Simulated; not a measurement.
# Bands of 1T-MgCl₂ monolayer along high-symmetry lines

1T-MgCl₂ monolayer; a = 3.624 Å in the plane. These bands were taken from a PBE calculation by the program (a plane-wave cutoff of 420 eV and 18 × 18 × 1 k-points). Zero is the top of the valence band.

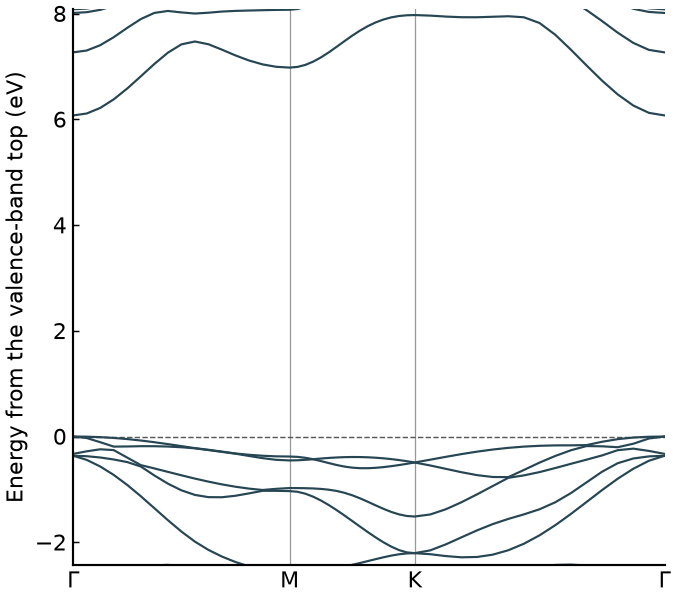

**Where on the path is the highest filled state?** At Γ.

**Where does the lowest empty state lie?** At Γ.

**Is the gap on this path direct, and how large is it?** Direct, 6.07 eV.

Gaps from PBE tend to fall short of measured ones, often by a third or more.

Run time: 49 s on 2 threads of Arm Neoverse N1, shared host (SCF, bands and DOS, PBE-D3(BJ), MgCl2, 3 atoms, k-mesh 18×18×1, cutoff 420 eV).
